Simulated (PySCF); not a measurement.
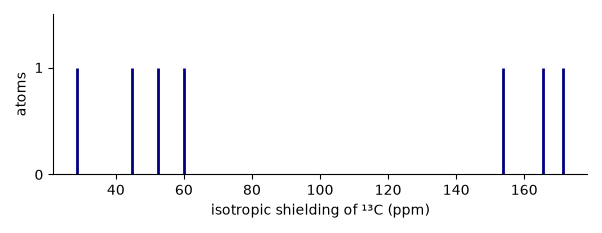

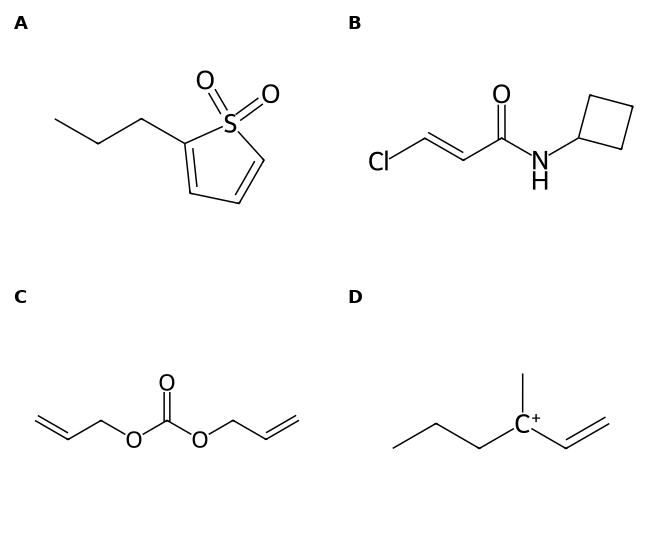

The sticks are computed shieldings of one of the molecules, for one fixed geometry (GFN2-xTB) with near-equal lines merged to their mean. Low shielding means a high chemical shift. Method: GIAO PBE0/pcSseg-1 NMR shielding, non-relativistic, gas phase (PySCF 2.14.0).

### Match the spectrum to a structure.

A, `CCCC1=CC=CS1(=O)=O`. Its 7 C atoms give lines at 28.7, 44.8, 52.4, 59.9, 153.8, 165.5, 171.4 ppm.

Timing: 4 timed runs behind this (PBE0/pcSseg-1 NMR shielding; inputs of 20 atoms) took 22 to 78 s of wall time each, on one thread (processor not recorded).
